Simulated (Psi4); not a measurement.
## Field calculation, with input and output: BH2Cl

The run: field calculation of BH2Cl, SMILES BCl. Method and program: REMP2/6-31G*, RHF, DKH3, in an applied electric field (Psi4 1.11).

The geometry comes from this level: PBE0-D4/def2-TZVP.

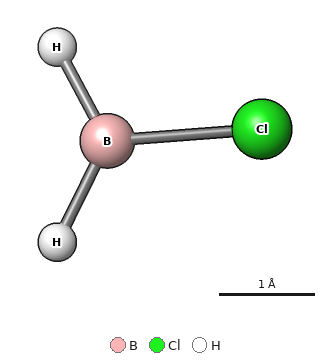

Fig. 1: The input geometry (ball-and-stick view, seen at an oblique angle). Bond lengths as drawn: B–Cl 1.73 Å and B–H 1.19 Å.

### Input (calc.py)
```python
import psi4

psi4.set_memory(1600000000)
psi4.set_num_threads(1)
psi4.set_output_file('psi4.out', False)

m = psi4.geometry("""
B
Cl 1 1.733129
H 1 1.190198 2 118.12329
H 1 1.1901 3 123.74734 2 -179.99888
symmetry c1
no_reorient
no_com
""")

options = {'scf_type': 'disk_df', 'freeze_core': True, 'cc_type': 'df', 'perturb_h': True, 'perturb_with': 'dipole', 'perturb_dipole': [0.001, 0.0, 0.0], 'relativistic': 'dkh', 'dkh_order': 3}
psi4.set_options(options)

e_tot, wfn = psi4.energy("remp2/6-31G*", return_wfn=True)
print(f'total energy {e_tot:.8f} hartree = {e_tot * 27.211386:.5f} eV')
```

Hardware: 1 thread of Intel Xeon @ 2.90GHz (Ice Lake), 16 GiB of memory available, shared host.

Command:
```bash
python calc.py
```

### What the program printed
```
Psi4 1.11 release

Relativistic analytic gradients are not implemented yet, re-routing to finite differences.

   => Loading Basis Set <=

    Name: 6-31G*
    Role: ORBITAL
    Keyword: BASIS

         ---------------------------------------------------------
                                   SCF
                              RHF Reference
                        1 Threads,   1525 MiB Core
         ---------------------------------------------------------

  ==> Geometry <==

    Molecular point group: c1
    Full point group: C1

    Geometry (in Angstrom), charge = 0, multiplicity = 1:

       Center              X                  Y                   Z               Mass
    ------------   -----------------  -----------------  -----------------  -----------------
         B           -0.000000406199    -0.000003065116    -1.239214828331    11.009305360000
         CL          -0.000000406199    -0.000003065116     0.493914171669    34.968852682000
         H           -0.000000406199     1.049674604175    -1.800238954191     1.007825032230
         H            0.000018937463    -1.049534770001    -1.800304135008     1.007825032230

  Running in c1 symmetry.

  Rotational constants: A =      7.59154  B =      0.52730  C =      0.49305 [cm^-1]
  Rotational constants: A = 227588.61762  B =  15807.98922  C =  14781.30061 [MHz]
  Nuclear repulsion =   37.783013237649861

  Charge       = 0
  Multiplicity = 1
  Electrons    = 24
  Nalpha       = 12
  Nbeta        = 12

  ==> Algorithm <==

  SCF Algorithm Type is DISK_DF.
  DIIS enabled.
  MOM disabled.
  Fractional occupation disabled.
  Guess Type is SAD.
  Energy threshold   = 1.00e-08
  Density threshold  = 1.00e-08
  Integral threshold = 1.00e-12

  ==> Primary Basis <==

  Basis Set: 6-31G*
    Blend: 6-31G*
    Number of shells: 18
    Number of basis functions: 38
    Number of Cartesian functions: 38
    Spherical Harmonics?: false
    Max angular momentum: 2

   => Loading Basis Set <=

    Name: (6-31G* AUX)
    Role: JKFIT
    Keyword: DF_BASIS_SCF

   => Loading Basis Set <=

    Name: (6-31G* AUX)
    Role: DECON
    Keyword: BASIS_RELATIVISTIC

  ==> Integral Setup <==

  ==> DiskDFJK: Density-Fitted J/K Matrices <==

    J tasked:                  Yes
    K tasked:                  Yes
    wK tasked:                  No
    Integrals threads:           1
    Memory [MiB]:             1144
    Algorithm:                Core
    Integral Cache:           SAVE
    Schwarz Cutoff:          1E-12
    Fitting Condition:       1E-10

   => Auxiliary Basis Set <=

  Basis Set: (6-31G* AUX)
    Blend: CC-PVDZ-JKFIT
    Number of shells: 78
    Number of basis functions: 261
    Number of Cartesian functions: 261
    Spherical Harmonics?: false
    Max angular momentum: 3

  Perturbing V by 0.001000 mu(x).
    Computing 3-order Douglas-Kroll-Hess integrals.
    Adding Douglas-Kroll-Hess corrections to the potential integrals.
  Minimum eigenvalue in the overlap matrix is 1.4518736411E-02.
  Reciprocal condition number of the overlap matrix is 2.6930185321E-03.
    Using symmetric orthogonalization.

  ==> Pre-Iterations <==

  SCF Guess: Superposition of Atomic Densities via on-the-fly atomic UHF (no occupation information).

   -------------------------
    Irrep   Nso     Nmo
   -------------------------
     A         38      38
   -------------------------
    Total      38      38
   -------------------------

  ==> Iterations <==

                           Total Energy        Delta E     RMS |[F,P]|

   @DF-RHF iter SAD:  -486.04622436827759   -4.86046e+02   0.00000e+00
   @DF-RHF iter   1:  -486.56259884031505   -5.16374e-01   3.17914e-03 DIIS/ADIIS
   @DF-RHF iter   2:  -486.57214579011429   -9.54695e-03   1.04918e-03 DIIS/ADIIS
   @DF-RHF iter   3:  -486.57340839969663   -1.26261e-03   3.49834e-04 DIIS/ADIIS
   @DF-RHF iter   4:  -486.57362457022612   -2.16171e-04   7.35430e-05 DIIS
   @DF-RHF iter   5:  -486.57364195052116   -1.73803e-05   1.83084e-05 DIIS
   @DF-RHF iter   6:  -486.57364300181337   -1.05129e-06   3.10734e-06 DIIS
   @DF-RHF iter   7:  -486.57364302258628   -2.07729e-08   5.63793e-07 DIIS
   @DF-RHF iter   8:  -486.57364302298669   -4.00405e-10   1.06481e-07 DIIS
   @DF-RHF iter   9:  -486.57364302300857   -2.18847e-11   2.18705e-08 DIIS
   @DF-RHF iter  10:  -486.57364302301011   -1.53477e-12   3.33565e-09 DIIS
  Energy and wave function converged.

  ==> Post-Iterations <==

    Orbital Energies [Eh]
    ---------------------

    Doubly Occupied:

       1A   -105.207449     2A    -10.633606     3A     -8.045957
       4A     -8.044009     5A     -8.043214     6A     -7.668710
       7A     -1.124057     8A     -0.708850     9A     -0.567491
      10A     -0.543420    11A     -0.486400    12A     -0.438415

    Virtual:

      13A      0.084221    14A      0.254958    15A      0.293715
      16A      0.338940    17A      0.504893    18A      0.540721
      19A      0.570181    20A      0.608377    21A      0.637872
      22A      0.666976    23A      0.676802    24A      0.861805
      25A      1.043428    26A      1.101545    27A      1.121408
      28A      1.132217    29A      1.146261    30A      1.305791
      31A      1.372235    32A      1.469380    33A      1.712610
      34A      1.896544    35A      2.066045    36A      2.135649
      37A      3.741611    38A      4.687645

    Final Occupation by Irrep:
              A
    DOCC [    12 ]
    NA   [    12 ]
    NB   [    12 ]

  @DF-RHF Final Energy:  -486.57364302301011

   => Energetics <=

    Nuclear Repulsion Energy =             37.7830132376498611
    One-Electron Energy =                -745.6901564520999273
    Two-Electron Energy =                 221.3335001914399527
    Total Energy =                       -486.5736430230101632

Computation Completed

Properties will be evaluated at   0.000000,   0.000000,   0.000000 [a0]

Properties computed using the SCF density matrix

 Multipole Moments:

 ------------------------------------------------------------------------------------
     Multipole            Electronic (a.u.)      Nuclear  (a.u.)        Total (a.u.)
 ------------------------------------------------------------------------------------

 L = 1.  Multiply by 2.5417464519 to convert [e a0] to [Debye]
 Dipole X            :         -0.0119003            0.0000181           -0.0118822
 Dipole Y            :         -0.0001967            0.0001368           -0.0000598
 Dipole Z            :          2.2154215           -2.6457608           -0.4303393
 Magnitude           :                                                    0.4305033

 ------------------------------------------------------------------------------------

	total time  =          0 seconds =       0.00 minutes
  Constructing Basis Sets for DFOCC...

   => Loading Basis Set <=

    Name: (6-31G* AUX)
    Role: JKFIT
    Keyword: DF_BASIS_SCF

   => Loading Basis Set <=

    Name: (6-31G* AUX)
    Role: RIFIT
    Keyword: DF_BASIS_CC

  Module DFOCC Options:
  ----------------------------------------------------------------------------
  ACTIVE                        => (empty)
  BASIS_RELATIVISTIC            => (empty)
  BENCH                         => (empty)
  CC_DIIS_MAX_VECS              => (empty)
  CC_DIIS_MIN_VECS              => (empty)
  CC_LAMBDA                     => (empty)
  CC_MAXITER                    => (empty)
  CC_TYPE                       => DF              !
  CHOLESKY                      => FALSE           !
  CHOLESKY_TOLERANCE            => (empty)
  CI_TYPE                       => (empty)
  COMPUT_S2                     => (empty)
  CUBEPROP_BASIS_FUNCTIONS      => (empty)
  CUBEPROP_FILEPATH             => (empty)
  CUBEPROP_ISOCONTOUR_THRESHOLD => (empty)
  CUBEPROP_ORBITALS             => (empty)
  CUBEPROP_TASKS                => (empty)
  CUBIC_BASIS_TOLERANCE         => (empty)
  CUBIC_BLOCK_MAX_POINTS        => (empty)
  CUBIC_GRID_OVERAGE            => (empty)
  CUBIC_GRID_SPACING            => (empty)
  CUTOFF                        => (empty)
  DDX                           => (empty)
  DEBUG                         => (empty)
  DERTYPE                       => (empty)
  DF_BASIS_CC                   => (empty)
  DIE_IF_NOT_CONVERGED          => (empty)
  DKH_ORDER                     => 3               !
  DOCC                          => (empty)
  DO_DIIS                       => (empty)
  DO_LEVEL_SHIFT                => (empty)
  DO_SCS                        => FALSE           !
  DO_SOS                        => FALSE           !
  E3_SCALE                      => (empty)
  EKT_IP                        => (empty)
  EXTERNAL_POTENTIAL_SYMMETRY   => (empty)
  E_CONVERGENCE                 => 1e-06           !
  FREEZE_CORE                   => 1               !
  FREEZE_CORE_POLICY            => (empty)
  FROZEN_DOCC                   => (empty)
  FROZEN_UOCC                   => (empty)
  HESS_TYPE                     => (empty)
  INTEGRAL_CUTOFF               => (empty)
  INTEGRAL_PACKAGE              => (empty)
  LEVEL_SHIFT                   => (empty)
  LINEQ_SOLVER                  => (empty)
  LITERAL_CFOUR                 => (empty)
  LS_THC_BASIS_TOLERANCE        => (empty)
  LS_THC_DF                     => (empty)
  LS_THC_PRUNING_SCHEME         => (empty)
  LS_THC_RADIAL_POINTS          => (empty)
  LS_THC_SPHERICAL_POINTS       => (empty)
  LS_THC_S_EPSILON              => (empty)
  LS_THC_WEIGHTS_TOLERANCE      => (empty)
  MAT_NUM_COLUMN_PRINT          => (empty)
  MAX_MOGRAD_CONVERGENCE        => (empty)
  MAX_RADIAL_MOMENT             => (empty)
  MBIS_D_CONVERGENCE            => (empty)
  MBIS_MAXITER                  => (empty)
  MBIS_PRUNING_SCHEME           => (empty)
  MBIS_RADIAL_POINTS            => (empty)
  MBIS_SPHERICAL_POINTS         => (empty)
  MOLDEN_WITH_VIRTUAL           => (empty)
  MOLDEN_WRITE                  => (empty)
  MO_DIIS_NUM_VECS              => (empty)
  MO_MAXITER                    => (empty)
  MO_STEP_MAX                   => (empty)
  MP2_AMP_TYPE                  => (empty)
  MP2_OS_SCALE                  => (empty)
  MP2_SOS_SCALE                 => (empty)
  MP2_SOS_SCALE2                => (empty)
  MP2_SS_SCALE                  => (empty)
  MP2_TYPE                      => (empty)
  MP_TYPE                       => (empty)
  NAT_ORBS                      => FALSE           !
  NUM_FROZEN_DOCC               => (empty)
  NUM_FROZEN_UOCC               => (empty)
  NUM_GPUS                      => (empty)
  OCC_ORBS_PRINT                => (empty)
  OEPROP                        => (empty)
  OO_SCALE                      => (empty)
  OPT_METHOD                    => (empty)
  ORBITAL_OPTIMIZER_PACKAGE     => (empty)
  ORB_OPT                       => FALSE           !
  ORB_RESP_SOLVER               => (empty)
  ORTH_TYPE                     => (empty)
  PARENT_SYMMETRY               => (empty)
  PCG_BETA_TYPE                 => (empty)
  PCG_CONVERGENCE               => (empty)
  PCG_MAXITER                   => (empty)
  PCM                           => (empty)
  PE                            => (empty)
  PPL_TYPE                      => (empty)
  PRINT                         => (empty)
  PRINT_NOONS                   => (empty)
  PROPERTIES                    => (empty)
  PROPERTIES_ORIGIN             => (empty)
  PUREAM                        => (empty)
  QCHF                          => (empty)
  QC_MODULE                     => (empty)
  RAS1                          => (empty)
  RAS2                          => (empty)
  RAS3                          => (empty)
  RAS4                          => (empty)
  READ_SCF_3INDEX               => (empty)
  REGULARIZATION                => (empty)
  REG_PARAM                     => (empty)
  RELATIVISTIC                  => DKH             !
  REMP_A                        => (empty)
  RESTRICTED_DOCC               => (empty)
  RESTRICTED_UOCC               => (empty)
  RMS_MOGRAD_CONVERGENCE        => (empty)
  R_CONVERGENCE                 => (empty)
  SCF_TYPE                      => DISK_DF         !
  SCREENING                     => (empty)
  SCS_TYPE                      => (empty)
  SOCC                          => (empty)
  SOS_TYPE                      => (empty)
  TRIPLES_IABC_TYPE             => (empty)
  WFN                           => (empty)
  WFN_TYPE                      => DF-OREMP        !
  WRITER_FILE_LABEL             => (empty)
  ZORA_BASIS_TOLERANCE          => (empty)
  ZORA_NR_DEBUG                 => (empty)
  ZORA_PRUNING_SCHEME           => (empty)
  ZORA_RADIAL_POINTS            => (empty)
  ZORA_SPHERICAL_POINTS         => (empty)

	For this residual convergence, default PCG convergence is:     1.00e-07
	For this energy convergence, default residual convergence is:     3.16e-07

 ==============================================================================
 ==============================================================================
 ==============================================================================

                       DF-REMP

 ==============================================================================
 ==============================================================================
 ==============================================================================

	MO spaces...

	 FC   OCC   VIR   FV
	----------------------
	  6    6    26    0

	Number of basis functions in the DF-CC basis: 160

	Total memory requirement for DF+CC int:      1.80 MB

	Computing DF-MP2 energy ...
	=======================================================================
	Nuclear Repulsion Energy (a.u.)    :    37.78301323764985
	DF-HF Energy (a.u.)                :  -486.57364302301011
	REF Energy (a.u.)                  :  -486.57364302301011
	DF-MP2 Correlation Energy (a.u.)   :    -0.20470796024876
	DF-MP2 Total Energy (a.u.)         :  -486.77835098325886
	=======================================================================
	Using A=     0.15 as REMP mixing parameter

 ==============================================================================
 ================ Performing DF-REMP iterations... =============================
 ==============================================================================

  Iter       E_corr                  DE                 T2 RMS
  ----   ----------------      ----------------       ----------
   1      -0.2235047864         -0.0187968262         2.36e-04
   2      -0.2285246376         -0.0050198511         6.45e-05
   3      -0.2286058857         -0.0000812481         8.77e-06
   4      -0.2286005599          0.0000053258         2.47e-06
   5      -0.2286001619          0.0000003980         6.35e-07
   6      -0.2286005515         -0.0000003897         1.50e-07

 ==============================================================================
 ===================== DF-REMP ITERATIONS ARE CONVERGED =======================
 ==============================================================================

	=======================================================================
	================ REMP FINAL RESULTS ===================================
	=======================================================================
	Nuclear Repulsion Energy (a.u.)    :    37.78301323764985
	SCF Energy (a.u.)                  :  -486.57364302301011
	REF Energy (a.u.)                  :  -486.57364302301011
	DF-REMP Correlation Energy (a.u.)  :    -0.22860055154100
	DF-REMP Total Energy (a.u.)        :  -486.80224357455108
	=======================================================================

	total time  =          0 seconds =       0.00 minutes
```

### Standard output
```
total energy -486.80224357 hartree = -13246.56376 eV
```

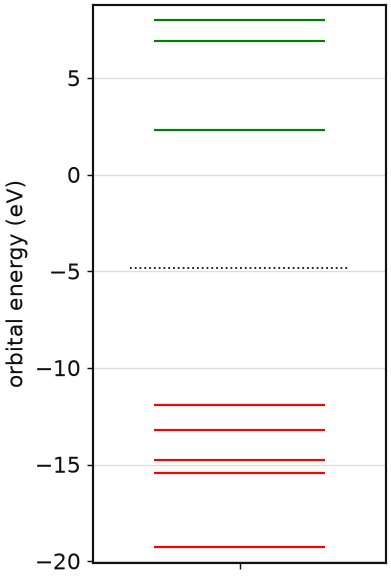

Fig. 2: Orbital energies near the frontier (SCF reference); the dotted line parts filled from empty levels, and levels within 0.02 eV of each other stand side by side. Highest filled −11.93 eV, lowest empty 2.29 eV, 14.22 eV apart.

### Results in brief

```csv
quantity,value
outcome,converged
total energy,−486.802244 hartree
SCF energy,−486.573643 hartree
MP2 energy,−486.778351 hartree
correlation energy,−0.228601 hartree
basis functions,38
HOMO of the SCF reference,−11.93 eV
LUMO of the SCF reference,2.29 eV
wall time,1.6 s
peak memory,0.2 GiB
```
